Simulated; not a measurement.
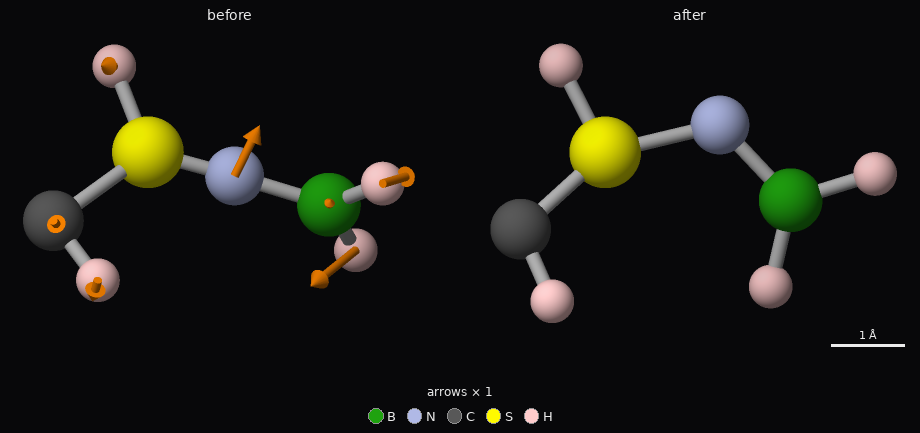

The structure of CH$_{4}$BNS before (left) and after (right) a relaxation, at one scale. The orange arrows give the displacements, at their true length.

Style: ball-and-stick. Shown at a tilt.



These are results of an electronic-structure code, RKS PBE-D4/def2-SVP, not measurements.

The input:
```yaml
crystal:
  periodic: [false, false, false]
  atoms:
    - {symbol: B, position_ang: [0.746673, 1.372275, -0.107473]}
    - {symbol: N, position_ang: [-0.147658, 0.352888, -0.151054]}
    - {symbol: C, position_ang: [-0.615931, -2.236880, 0.393336]}
    - {symbol: S, position_ang: [-0.934369, -0.601963, -0.173594]}
    - {symbol: H, position_ang: [0.781615, 2.072190, 0.864212]}
    - {symbol: H, position_ang: [1.474175, 1.545713, -1.043387]}
    - {symbol: H, position_ang: [-2.197896, -0.487000, -0.663372]}
    - {symbol: H, position_ang: [0.379750, -2.045780, 0.702688]}
basis:
  gaussian: {orbitals: def2-SVP}
hamiltonian: {xc: pbe, dispersion: d4}
relax: {f_tol: 0.03, max_steps: 250}
```

Run as
```bash
dft run in.yaml --threads 2 --pin off --events-out ev --progress --plain --max-ram 4352MiB
```

Question: Describe what moved and what it gained.

Answer: After 26 accepted moves (30 points after the start) the energy has fallen by 513.7 kJ/mol. The largest force component goes from 33 to 0.024 eV/Å. The line search rejected the trial steps at points 9, 20, 25, 27 of the run, counted from 0. The forces were under the threshold at step 10 (counted from 0), but the run went on from there. H6 moves most after the best rigid fit: 1.20 Å. Largest moves by element: H 1.20 Å, N 0.78 Å, C 0.35 Å, B 0.11 Å, S 0.05 Å. Among the contacts that change: N2–S4 1.237 → 1.621 Å, C3–S4 1.759 → 1.613 Å, B1–N2 1.357 → 1.420 Å, C3–H8 1.060 → 1.117 Å. Among the angles between lasting bonds that change: B1–N2–S4 178.1° → 119.9°, N2–S4–C3 126.6° → 149.1°, N2–S4–H7 122.1° → 103.1°.

The run behind this (8 atoms in its input) took 68 s (wall time) on 2 threads of Intel Xeon Platinum 8259CL. The host was shared with other jobs. The program was a development build.
